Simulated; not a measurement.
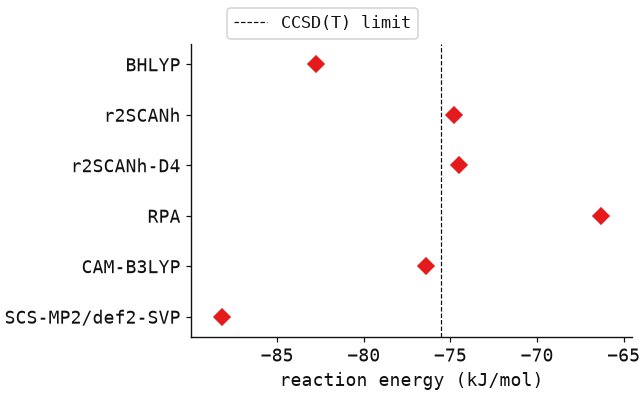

Electronic reaction energy of GaBr₂Cl ([Cl][Ga]([Br])[Br]) + CdHOBr ([OH][Cd][Br]) → GaHOBrCl ([OH][Ga]([Cl])[Br]) + CdBr₂ ([Br][Cd][Br]) (SMILES in brackets) at several levels (functionals in def2-TZVPP unless a basis is named), isolated molecules at PBE0-D4 triple-zeta geometries, minima by their frequencies, no zero-point or thermal terms. The line is frozen-core CCSD(T) at the basis limit (MP2 extrapolated from triple and quadruple zeta, plus CCSD(T) less MP2 in a smaller set). RPA holds a correlation term that converges slowly with the basis, so part of the distance to the limit is basis error. No dispersion term is added to BHLYP, r2SCANh and CAM-B3LYP. The distance of SCS-MP2/def2-SVP to the limit includes basis error. Core potentials past Kr.

### Which level comes closest to the line (CCSD(T) limit), and which misses most?

Closest r2SCANh (−74.8 kJ/mol), against −75.5 kJ/mol; farthest SCS-MP2/def2-SVP (−88.2 kJ/mol).

### What do zero-point energy and temperature add?

Zero-point change 3.1 kJ/mol; at 298.15 K and 1 bar the CCSD(T) limit plus thermal terms gives an enthalpy of reaction of −72.8 and a free energy of −69.1 kJ/mol (harmonic PBE0-D4 modes, ideal gas).

Known limits of this run: no scalar relativity up to krypton; outer-core shells are correlated without core-valence functions, which makes the correlated values less sure.
